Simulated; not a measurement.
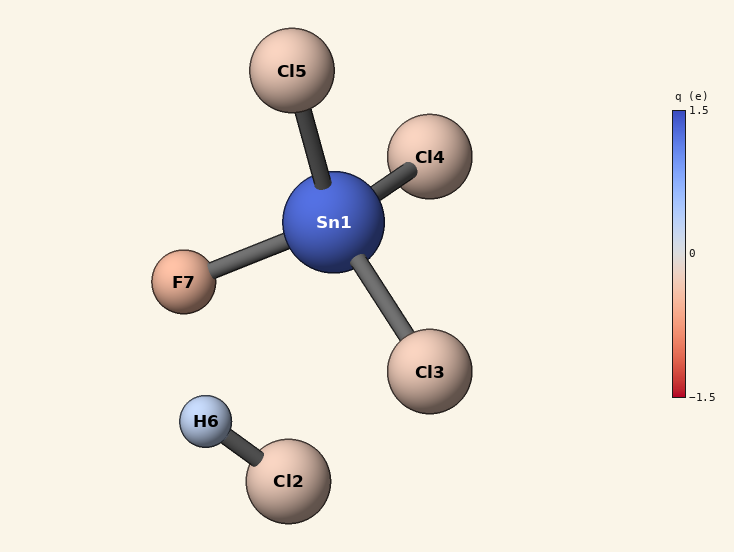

Atoms are coloured by their Mulliken charges. The geometry was computed by an optimisation with PBE0-D4/def2-TZVP. Level of theory: RKS PBE0-D4/def2-TZVP, core potentials on Sn.

List the Mulliken charges.

```
atom  value (e)
 Sn1       1.27
 Cl2      −0.27
 Cl3      −0.27
 Cl4      −0.27
 Cl5      −0.28
  H6       0.28
  F7      −0.46
```

Mulliken values depend strongly on the basis set and can even reverse the polarity of a bond.

Cost: the PBE0-D4/def2-TZVP run behind this (7 atoms in its input) took 79 s on 8 threads of Intel Xeon at 2.5 GHz. The host was shared with other jobs. The program was a development build.
